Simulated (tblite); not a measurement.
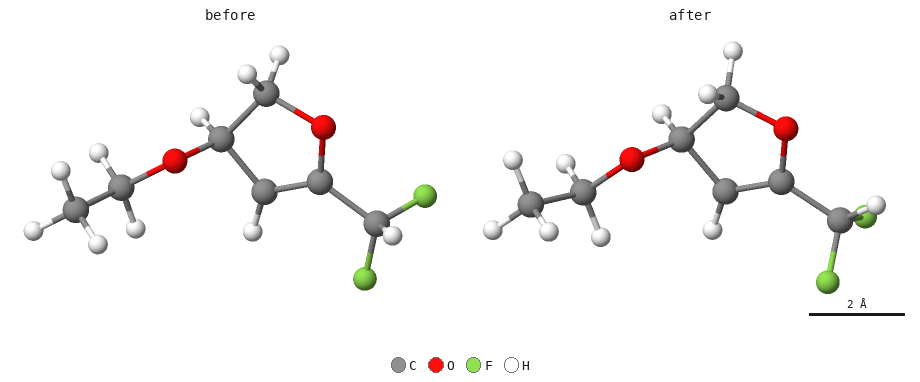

The structure of C7H10F2O2 before (left) and after (right) a relaxation, at one scale.

The picture is a ball-and-stick view, seen face on.

These are results of GFN2-xTB geometry optimisation, gas phase in tblite, not measurements. 

> What changed between the two?

Over 94 geometry steps the energy falls by 0.166 eV. The largest moves after the best rigid fit, 0.92 Å, are those of F and H atoms. Largest moves by element: F 0.92 Å, H 0.92 Å, C 0.24 Å, O 0.08 Å. Some distances before and after: C–O 1.390 → 1.359 Å, C–O 1.449 → 1.426 Å, C–C 1.490 → 1.510 Å, C–C 1.524 → 1.543 Å. Bond angles that change, for instance: O–C–C 109.3° → 114.4°, C–O–C 104.0° → 107.4°, C–C–H 112.7° → 109.4°. Groups turn about C–C by about 40°.

Cost: the GFN2-xTB geometry optimisation behind this (21 atoms in its input) took 0.81 s on one thread of Arm Neoverse V1, with a peak memory of 0.18 GiB. The host was shared with other jobs, which can slow a run.
